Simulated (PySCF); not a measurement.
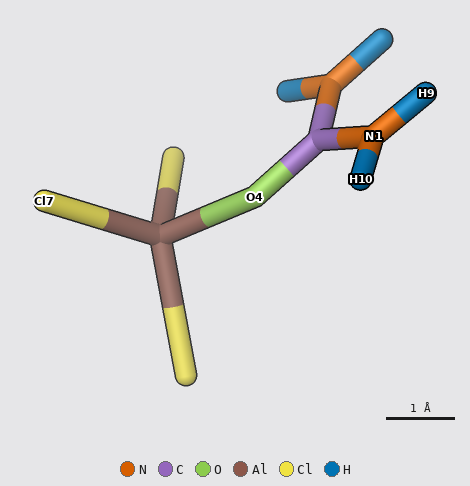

*The input geometry (stick view, seen at a tilt; atoms are numbered from 1 in the order of the input). Sticks mark near contacts.*

Bond lengths as drawn: Al–Cl 2.11 to 2.17 Å, Al–O 1.84 Å, C–N 1.33 to 1.34 Å, C–O 1.26 Å and H–N 1.01 to 1.03 Å.

## Run report: CH$_{4}$AlCl$_{3}$N$_{2}$O, NMR shielding calculation

CH$_{4}$AlCl$_{3}$N$_{2}$O, computed with GIAO wB97X-D/pcSseg-2 NMR shielding, non-relativistic, gas phase (PySCF 2.14.0).

The geometry comes from this level: PBE0-D3(BJ)/def2-SVP. Figures and captions count atoms from 1; the log counts them from 0 in places.

**The input**
```
{"job": {"kind": "nmr", "xc": "wB97X-D", "basis": "pcSseg-2", "pop": false}, "charge": 0, "multiplicity": 1}
N     -3.066540    -1.091827    -1.124744
C     -2.158719    -0.639574    -0.248499
N     -2.512220    -0.369302     1.005927
O     -0.978762    -0.478994    -0.659107
Al     0.672105     0.072008    -0.048880
Cl     0.331706     0.472322     2.052672
Cl     1.064098     1.829214    -1.155971
Cl     1.939769    -1.589052    -0.368102
H     -4.033948    -1.247415    -0.885178
H     -2.751316    -1.276213    -2.067614
H     -3.453335    -0.499922     1.345566
H     -1.774718    -0.041184     1.638981
```

The first line tells a small driver script what to run in PySCF; the rest is the geometry in Å.

Hardware: 8 threads of Intel Xeon @ 2.70GHz, 189 GiB of memory available, shared host.

**Output**
```
coarse grid: 13272 points
cycle   1  E = -1848.4924624223  dE =  1.152e+00  |g| = 8.588e-01  |ddm| = 2.604e+00
cycle   2  E = -1848.4953022960  dE = -2.840e-03  |g| = 9.637e-01  |ddm| = 1.001e+00
cycle   3  E = -1848.6449633897  dE = -1.497e-01  |g| = 1.279e-01  |ddm| = 4.580e-01
cycle   4  E = -1848.6477361134  dE = -2.773e-03  |g| = 5.168e-02  |ddm| = 1.058e-01
cycle   5  E = -1848.6482321116  dE = -4.960e-04  |g| = 7.826e-03  |ddm| = 3.502e-02
cycle   6  E = -1848.6482470391  dE = -1.493e-05  |g| = 3.763e-03  |ddm| = 9.432e-03
cycle   7  E = -1848.6482497231  dE = -2.684e-06  |g| = 5.955e-04  |ddm| = 3.087e-03
final grid: 113016 points
cycle   8  E = -1848.6775070061  dE = -2.550e-04  |g| = 9.766e-03  |ddm| = 4.365e-02
cycle   9  E = -1848.6775122222  dE = -5.216e-06  |g| = 9.003e-03  |ddm| = 1.074e-02
cycle  10  E = -1848.6775265662  dE = -1.434e-05  |g| = 6.888e-04  |ddm| = 4.438e-03
cycle  11  E = -1848.6775266343  dE = -6.813e-08  |g| = 5.463e-04  |ddm| = 7.564e-04
cycle  12  E = -1848.6775266840  dE = -4.972e-08  |g| = 1.065e-04  |ddm| = 3.073e-04
cycle  13  E = -1848.6775266866  dE = -2.630e-09  |g| = 5.654e-05  |ddm| = 1.063e-04
cycle  14  E = -1848.6775266873  dE = -6.335e-10  |g| = 8.675e-06  |ddm| = 4.303e-05
```

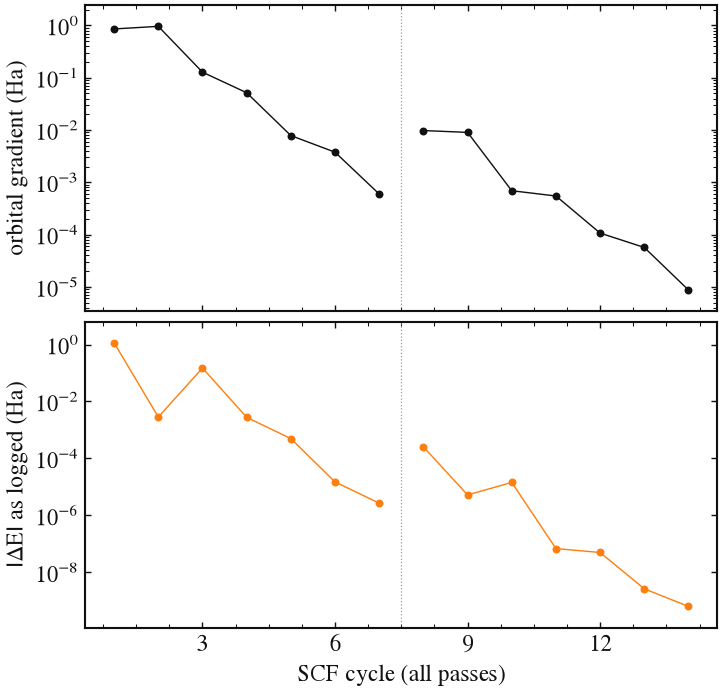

*Convergence of the self-consistent field: orbital gradient and size of the energy change against the SCF cycle. The dotted line marks the change from a coarse to the final integration grid.*

The first 7 cycles use a coarse grid, the final grid takes over at cycle 8, and the field converges after 14 cycles in all.

```
converged SCF energy = -1848.6775266873

GIAO shielding tensors (ppm)
atom      isotropic    diamagn.    paramagn.     s11        s22        s33       span
  0 N      169.505     315.749    -146.244    105.233    162.919    240.363    135.130
  1 C       17.052     250.623    -233.571    -28.281    -15.694     95.130    123.412
  2 N      161.119     319.487    -158.368     90.287    181.665    211.405    121.118
  3 O      130.126     402.248    -272.122     34.455     76.395    279.527    245.071
  4 Al     466.114     793.281    -327.166    410.209    473.208    514.926    104.716
  5 Cl     932.206    1150.936    -218.730    863.917    912.459   1020.243    156.325
  6 Cl     961.220    1149.964    -188.744    906.872    908.508   1068.281    161.409
  7 Cl     961.674    1149.761    -188.087    906.766    909.130   1069.125    162.359
  8 H       27.148      26.736       0.412     21.591     24.892     34.961     13.369
  9 H       26.701      29.116      -2.414     21.147     24.988     33.969     12.821
 10 H       26.854      28.703      -1.850     21.395     25.327     33.838     12.443
 11 H       22.355      31.120      -8.765     10.387     20.216     36.461     26.074
```

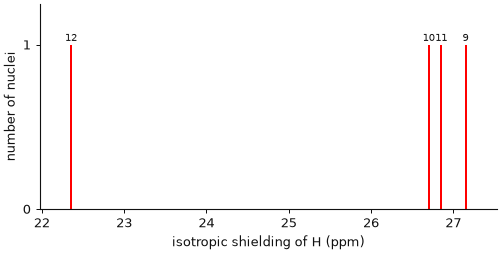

*Isotropic shieldings of the hydrogen nuclei in this fixed geometry, labelled by atom number; shielding grows to the right, so chemical shift grows to the left.*

The least shielded is H12 (22.4 ppm), the most shielded H9 (27.1 ppm).

**Summary**

| quantity | value |
| --- | --- |
| outcome | converged |
| total energy | −1848.677527 hartree |
| HOMO | −10.02 eV |
| LUMO | 0.89 eV |
| dipole moment | 10.96 D |
| isotropic shielding, N | 161.1 to 169.5 ppm |
| isotropic shielding, C | 17.1 ppm |
| isotropic shielding, O | 130.1 ppm |
| isotropic shielding, Al | 466.1 ppm |
| isotropic shielding, Cl | 932.2 to 961.7 ppm |
| wall time | 1.8 min (CPU time 4.2 min) |
| peak memory | 4.9 GiB |
